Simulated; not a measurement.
# Calculations on SnNH3Cl4

**1. Relaxation**

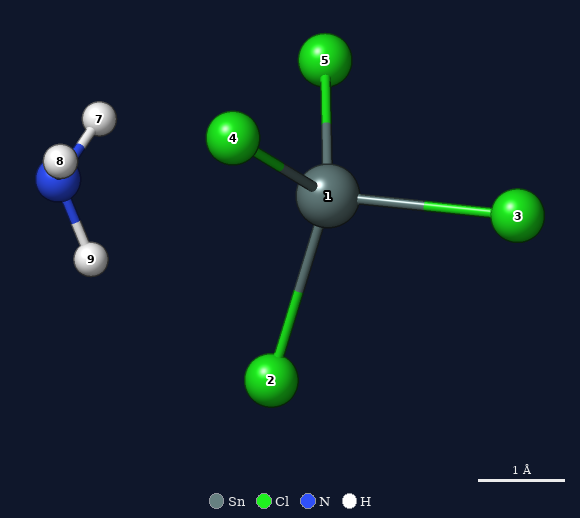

SnNH$_{3}$Cl$_{4}$, before the relaxation. Style: ball-and-stick. Shown at a tilt.

The run was meant to prepare an end point of a later path (reaction) calculation, from a guessed geometry; whether the relaxed structure still is that end point isn't judged here.

The calculation used RKS PBE0-D4/def2-SVP.

Input
```yaml
crystal:
  periodic: [false, false, false]
  atoms:
    - { symbol: Sn, position_ang: [0.153393, 0.021699, 0.009206] }
    - { symbol: Cl, position_ang: [0.424209, -0.151629, 2.371985] }
    - { symbol: Cl, position_ang: [2.311244, 0.050015, -0.841115] }
    - { symbol: Cl, position_ang: [-0.814878, 2.02859, -0.648087] }
    - { symbol: Cl, position_ang: [-0.870983, -1.842021, -0.925606] }
    - { symbol: "N", position_ang: [-2.860622, -0.030608, 1.346887] }
    - { symbol: H, position_ang: [-2.843743, -0.789215, 0.673726] }
    - { symbol: H, position_ang: [-2.768029, 0.869349, 0.888072] }
    - { symbol: H, position_ang: [-2.129291, -0.156179, 2.066232] }
basis:
  gaussian: { orbitals: def2-SVP }
hamiltonian:
  xc: pbe0
  dispersion: d4
relax:
  f_tol: 0.03
  max_steps: 50
```

Run as
```bash
dft run input.yaml --threads 4 --pin off --max-ram 5120MiB --backend cpu --events-out ev --progress --plain --runs-dir out
```

> Where does the relaxation end?

The atom that moves furthest after the best rigid fit is N6 (0.64 Å). Largest moves by element: N 0.64 Å, Sn 0.30 Å, Cl 0.27 Å, H 0.11 Å. Some distances before and after: Sn1–N6 3.298 → 2.365 Å, Sn1–Cl4 2.323 → 2.357 Å, Sn1–Cl3 2.320 → 2.349 Å, Sn1–Cl2 2.385 → 2.357 Å. New bonds form, among them: Sn1–N6 (3.30 → 2.37 Å). Among the angles between lasting bonds that change: Cl3–Sn1–Cl4 105.9° → 98.2°, Cl2–Sn1–Cl3 105.0° → 98.2°, Cl2–Sn1–Cl4 113.0° → 118.0°. After 9 geometry steps the energy has fallen by 0.788 eV. The largest force component goes from 0.78 to 0.0029 eV/Å.

Step by step:

```tsv
step	E − E(0), eV	largest force component, eV/Å
0	0.0000	0.7819
1	-0.0058	0.9171
2	-0.0453	0.2099
3	-0.0523	0.2031
4	-0.1795	1.5075
5	-0.4970	1.4593
6	-0.6204	2.5985
7	-0.7832	0.1735
8	-0.7878	0.0395
9	-0.7879	0.0029
```

Final geometry:

```xyz
9

Sn   -0.1091    0.0147    0.1529
Cl    0.4929   -0.1733    2.4242
Cl    2.0534    0.0485   -0.7643
Cl   -0.8368    2.1161   -0.6290
Cl   -0.9072   -1.9134   -0.9436
N    -2.2866   -0.0194    1.0752
H    -2.8094   -0.8072    0.6896
H    -2.7688    0.8511    0.8467
H    -2.2271   -0.1170    2.0898
```

The end point in the same view:

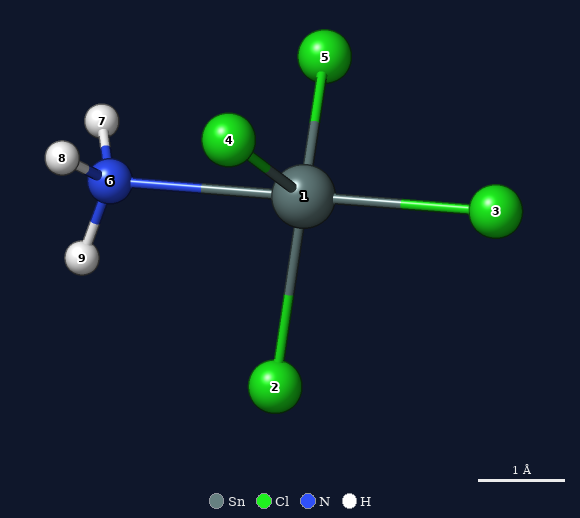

Limits of the set-up: the start holds two separate molecules, 2.6 Å apart at their closest, whose relative position is a soft coordinate.

**2. Relaxation**

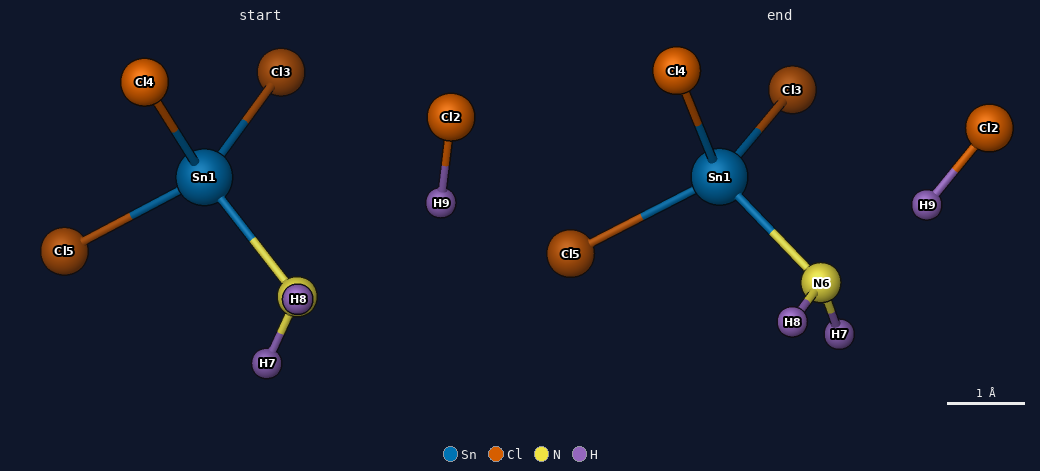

The structure of SnNH3Cl4 before (left) and after (right) a relaxation, at one scale.

A ball-and-stick model, seen at a tilt.

The run was meant to prepare an end point of a later path (reaction) calculation, from a guessed geometry; whether the relaxed structure still is that end point isn't judged here.

Theory: RKS PBE0-D4/def2-SVP.

The input:
```yaml
crystal:
  periodic: [false, false, false]
  atoms:
    - { symbol: Sn, position_ang: [-0.647949, -0.077697, -0.424589] }
    - { symbol: Cl, position_ang: [-0.129031, 1.198363, 2.913128] }
    - { symbol: Cl, position_ang: [1.450308, -0.845264, 0.192788] }
    - { symbol: Cl, position_ang: [-0.551795, 2.167655, -1.015484] }
    - { symbol: Cl, position_ang: [-1.260084, -1.303799, -2.316034] }
    - { symbol: "N", position_ang: [-2.101852, -0.45243, 1.008006] }
    - { symbol: H, position_ang: [-2.758624, -1.140728, 0.636489] }
    - { symbol: H, position_ang: [-2.61712, 0.409591, 1.180808] }
    - { symbol: H, position_ang: [-0.782554, 0.044309, 2.766188] }
basis:
  gaussian: { orbitals: def2-SVP }
hamiltonian:
  xc: pbe0
  dispersion: d4
relax:
  f_tol: 0.03
  max_steps: 50
```

Run as
```bash
dft run input.yaml --threads 4 --pin off --max-ram 5120MiB --backend cpu --events-out ev --progress --plain --runs-dir out
```

Describe what moved and what it gained.

After 13 geometry steps the energy has fallen by 0.136 eV. The largest force component goes from 0.92 to 0.0044 eV/Å. The forces were under the threshold at step 9 (counted from 0), but the run went on from there. The atom that moves furthest after the best rigid fit is H7 (0.85 Å). By element the largest moves are H 0.85 Å, Cl 0.34 Å, N 0.20 Å, Sn 0.07 Å. Near-neighbour distances that change, for instance: Sn1–N6 2.075 → 2.040 Å, Cl2–H9 1.334 → 1.326 Å, Sn1–Cl3 2.318 → 2.311 Å, Sn1–Cl5 2.336 → 2.331 Å. Among the angles between lasting bonds that change: Cl5–Sn1–N6 106.3° → 111.3°, Cl3–Sn1–N6 113.0° → 108.7°, Cl4–Sn1–N6 112.3° → 108.4°. Among other motions, groups turn about Sn1–N6 by about 50°. Cost: 41 s on 4 threads of Arm Neoverse V1, with other jobs on the host, peak memory 0.39 GiB.

Limits of the set-up: the start holds two separate molecules, 2.3 Å apart at their closest, whose relative position is a soft coordinate.

**3. Path**

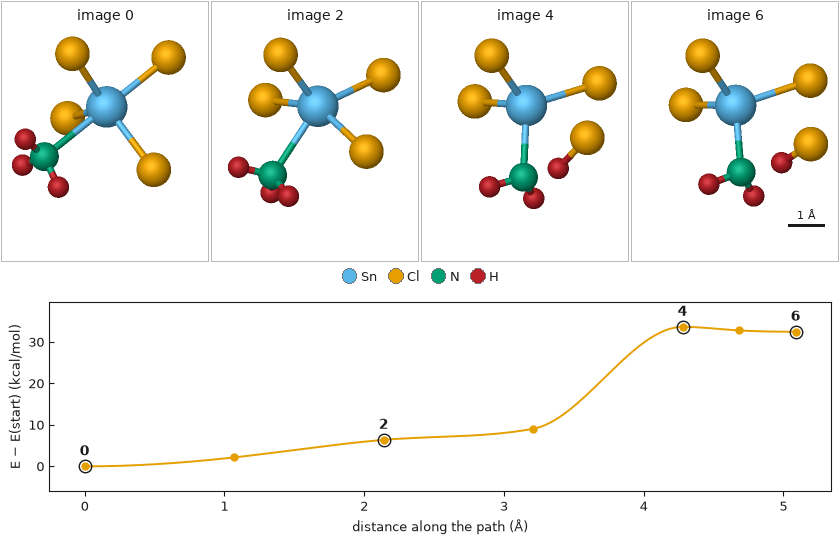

A nudged-elastic-band calculation for SnNH$_{3}$Cl$_{4}$. Images are numbered from 0 (start) to 6 (end). The picture is a ball-and-stick view, seen from a free direction.

Level of theory: RKS PBE0-D4/def2-SVP. Settings: 5 movable images; climbing image; force threshold 0.03 eV/Å; iteration limit 60; starting path through a guess of the saddle point.

Describe the mechanism and the energy profile.

Answer. Breaking: H–N (1.02 → 1.79 Å), Cl–Sn (2.36 → 3.87 Å). Forming: Cl–H (2.74 → 1.33 Å). The highest point, image 4, lies 33.7 kcal/mol above the start and 1.2 kcal/mol above the end; the end is at +32.5 kcal/mol relative to the start. The band converged in 25 iterations. The largest component of the band force went from 10 to 0.029 eV/Å. The climbing image converged on the top of the path. Its vibrational analysis gives one imaginary mode (157i cm⁻¹), as a transition state must have.

Cost: 6.1 min on 4 threads of Arm Neoverse V1, with other jobs on the host, peak memory 0.4 GiB.
